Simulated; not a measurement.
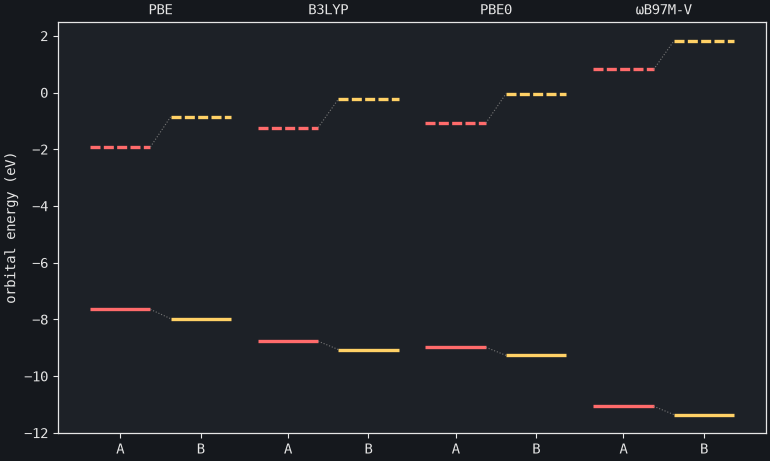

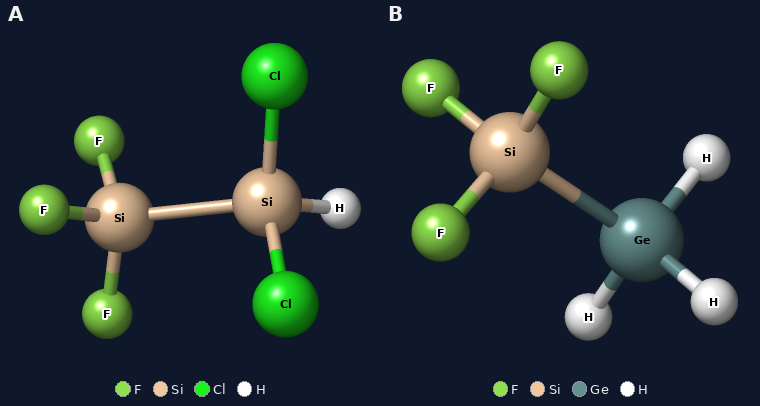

One change: A, Si₂HCl₂F₃ (SMILES F[Si](F)(F)[SiH](Cl)Cl), becomes B, GeSiH₃F₃ (SMILES F[Si](F)(F)[GeH3]). SiHCl₂ (bound through Si) on Si is replaced by GeH₃. HOMO (solid) and LUMO (dashed) computed in def2-TZVPP at PBE0-D4/def2-TZVP geometries, both minima by their frequencies, gas phase. Empty levels above zero depend strongly on the basis.

Question: What does the change do to HOMO and LUMO?

Answer: PBE: the HOMO falls by 0.33 eV, the LUMO rises by 1.06 eV, and the separation goes from 5.73 to 7.11 eV. B3LYP: the HOMO falls by 0.29 eV, the LUMO rises by 1.00 eV, and the separation goes from 7.53 to 8.82 eV. PBE0: the HOMO falls by 0.29 eV, the LUMO rises by 1.04 eV, and the separation goes from 7.91 to 9.23 eV. ωB97M-V: the HOMO falls by 0.29 eV, the LUMO rises by 1.00 eV, and the separation goes from 11.88 to 13.17 eV.

Question: Do the functionals agree on the effect?

Answer: They agree on the direction for both levels; the HOMO shift lies between −0.33 and −0.29 eV and the LUMO shift between 1.00 and 1.06 eV, while the separations themselves differ by up to 6.2 eV between functionals.
